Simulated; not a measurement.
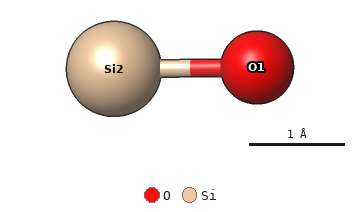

*The structure as given in the input (ball-and-stick view, seen on its broad side; atoms are numbered from 1 in the order of the input).*

Bond lengths as drawn: O–Si 1.52 Å.

SiO (charge +1): geometry relaxation

SiO, charge +1, multiplicity 2, computed with SVWN5/def2-TZVP, UKS.

The geometry was optimised with SVWN5/def2-TZVP. Figures and captions count atoms from 1; the log counts them from 0 in places.

The input:
```yaml
crystal:
  periodic: [false, false, false]
  atoms:
    - {symbol: O, position_ang: [-0.643762, 0.232607, -0.325549]}
    - {symbol: Si, position_ang: [0.643762, -0.232607, 0.325549]}
basis:
  gaussian:
    orbitals: def2-TZVP
total_charge: 1
magnetization:
  spin_polarized: true
  initial_magnetization: 1
hamiltonian:
  xc: {name: SVWN5}
relax: {}
```

Run on 1 thread of Intel Xeon (Granite Rapids), 192 GiB of memory available, shared host.

Command:
```bash
dft run job.yaml --threads 1 --pin off --max-ram 3480MiB --events-out events.jsonl --progress --plain --runs-dir runs
```

Output:
```
The last accepted step is kept in runs//last_step.txt (removed where the run ends without a failure and the disk answers)
Functional definition: SVWN5
  name "SVWN5"
  exchange = slater_x
  correlation = vwn5_c
403 factors; their error is unknown
mean field evaluation 1: about -9833.8967 eV, gradient 9.7e1 eV
mean field evaluation 2: about -9587.0819 eV, gradient 1.6e2 eV
mean field evaluation 4: about -9862.6534 eV, gradient 3.7e1 eV
mean field evaluation 8: about -9868.6360 eV, gradient 1.3e-1 eV
mean field evaluation 16: about -9868.6295 eV, gradient 2.7e-4 eV
mean field evaluation 32: about -9866.4943 eV, gradient 1.4e1 eV
mean field -9868.62948448 eV, -362.6654443572 hartree, gradient 3.1e-6 eV, S^2 0.752574; 4 other end points of the search recorded, 0 dependent functions left out
the calculation of the forces begins
reference -9868.62951032 eV, -362.6654453069 hartree; 11, 10 occupied and 57, 58 virtual orbitals, 403 factors
relax step   1: F+E_penalty+E_count = -9868.62948448 eV  Δ(F+E_penalty+E_count) = +0.000e0 eV  max|allowed force component| = 1.480e-1 eV/Å  Δτ_max = 0.0000 Å  (86 SCF iters, accepted)
these checks for a lower state are left out or cut short: starts, cluster_reference, orbital_swaps, neighbouring_geometries, increment
403 factors; their error is unknown
mean field -9868.62969180 eV, -362.6654519763 hartree, gradient 8.3e-6 eV, S^2 0.752561; 0 other end points of the search recorded, 0 dependent functions left out
the calculation of the forces begins
reference -9868.62971764 eV, -362.6654529257 hartree; 11, 10 occupied and 57, 58 virtual orbitals, 403 factors
relax step   2: F+E_penalty+E_count = -9868.62969180 eV  Δ(F+E_penalty+E_count) = -2.073e-4 eV  max|allowed force component| = 7.808e-2 eV/Å  Δτ_max = 0.0008 Å  (26 SCF iters, accepted)
these checks for a lower state are left out or cut short: starts, cluster_reference, orbital_swaps, neighbouring_geometries, increment
403 factors; their error is unknown
mean field -9868.62977111 eV, -362.6654548907 hartree, gradient 1.0e-5 eV, S^2 0.752546; 0 other end points of the search recorded, 0 dependent functions left out
the calculation of the forces begins
reference -9868.62979693 eV, -362.6654558397 hartree; 11, 10 occupied and 57, 58 virtual orbitals, 403 factors
relax step   3: F+E_penalty+E_count = -9868.62977111 eV  Δ(F+E_penalty+E_count) = -7.930e-5 eV  max|allowed force component| = 6.024e-4 eV/Å  Δτ_max = 0.0009 Å  (26 SCF iters, accepted)
403 factors; their error is unknown
mean field evaluation 64: about -9867.9483 eV, gradient 1.2e1 eV
mean field evaluation 96: about -9868.6298 eV, gradient 1.0e-5 eV
```

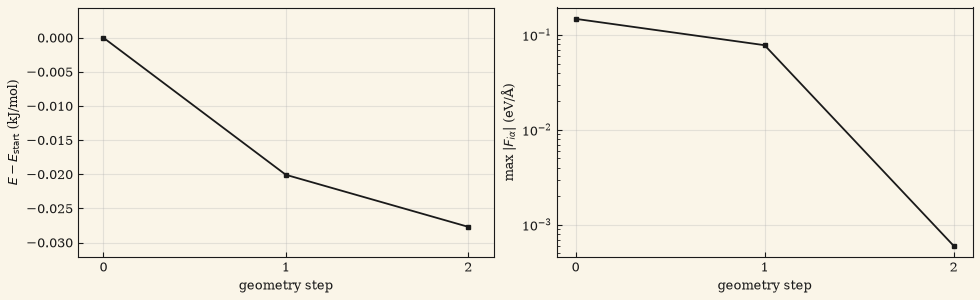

*Progress of the relaxation, step by step (the first geometry is step 0 here and step 1 in the log).*

The energy falls by 0.03 kJ/mol in 2 geometry steps. The largest force component goes from 0.15 to 0.0006 eV/Å. The atoms keep their places after the best rigid fit (all moves are under 0.005 Å).

```
mean field -9868.62977111 eV, -362.6654548907 hartree, gradient 1.0e-5 eV, S^2 0.752546; 5 other end points of the search recorded, 0 dependent functions left out
the calculation of the forces begins
reference -9868.62979693 eV, -362.6654558397 hartree; 11, 10 occupied and 57, 58 virtual orbitals, 403 factors
Total energy: -9868.62979693 eV, -362.6654558397 hartree
Atom 0 at    -0.642364     0.232102    -0.324842 Å, force    -0.000602     0.000218    -0.000305 eV/Å
Atom 1 at     0.642364    -0.232102     0.324842 Å, force     0.000602    -0.000218     0.000305 eV/Å
Dipole moment:     0.776272    -0.280486     0.392559 e Å
```

Trajectory as extended XYZ (Å, eV, eV/Å), 3 frames, from step=1 to step=3:
```
2
Properties=species:S:1:pos:R:3:forces:R:3 step=1 energy=-9868.62948
O    -0.6438    0.2326   -0.3255    0.1480  -0.0535   0.0748
Si    0.6438   -0.2326    0.3255   -0.1480   0.0535  -0.0748
2
Properties=species:S:1:pos:R:3:forces:R:3 step=2 energy=-9868.62969
O    -0.6431    0.2324   -0.3252    0.0781  -0.0282   0.0395
Si    0.6431   -0.2324    0.3252   -0.0781   0.0282  -0.0395
2
Properties=species:S:1:pos:R:3:forces:R:3 step=3 energy=-9868.62977
O    -0.6424    0.2321   -0.3248   -0.0006   0.0002  -0.0003
Si    0.6424   -0.2321    0.3248    0.0006  -0.0002   0.0003
```

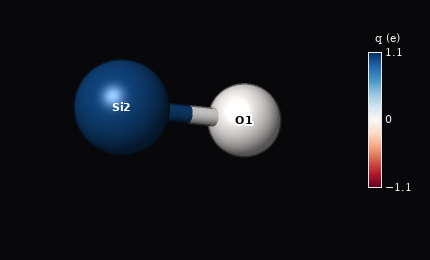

*Mulliken charges, as the colour of each atom (ball-and-stick view, seen at a tilt; atoms are numbered from 1 in the order of the input).*

By element: O −0.02 and Si +1.02 e.

Key numbers:

```csv
quantity,value
outcome,converged
total energy,−362.665456 hartree
basis functions,68
largest force,0.001 eV/Å
⟨S²⟩,0.753
SCF solution under orbital rotations,stable
wall time,1.8 s
peak memory,0.12 GiB
```
